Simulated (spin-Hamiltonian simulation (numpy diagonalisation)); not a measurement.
# Simulated EPR of Mo⁵⁺

This powder spectrum is simulated, not measured: a spin Hamiltonian for Mo⁵⁺ with chosen parameters was diagonalised for many field directions at 9.6 GHz.

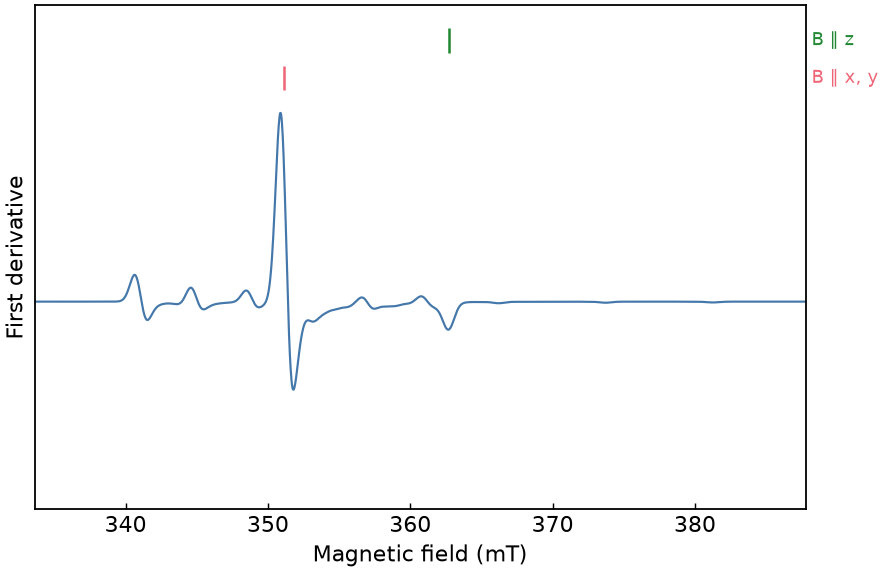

```
                    parameter                   value
              electron spin S                     1/2
              g along x, y, z  1.9536, 1.9536, 1.8910
  A(⁹⁵Mo) along x, y, z (MHz)           107, 110, 196
                     isotopes                 natural
    microwave frequency (GHz)                     9.6
line width, peak to peak (mT)                     0.8
```

The marks above the curve show where single crystallites absorb with the field along the named axis, hyperfine splitting left out. The main signal is spread out because g depends on direction. It starts near 351.1 mT, where crystallites with the axis of largest g (1.9536) along the field absorb, and ends near 362.7 mT (g = 1.8910). A quarter of molybdenum atoms have a nuclear spin (⁹⁵Mo and ⁹⁷Mo, both 5/2), and the splitting of up to 7.4 mT a step puts their lines on both sides of the strong signal of the rest.
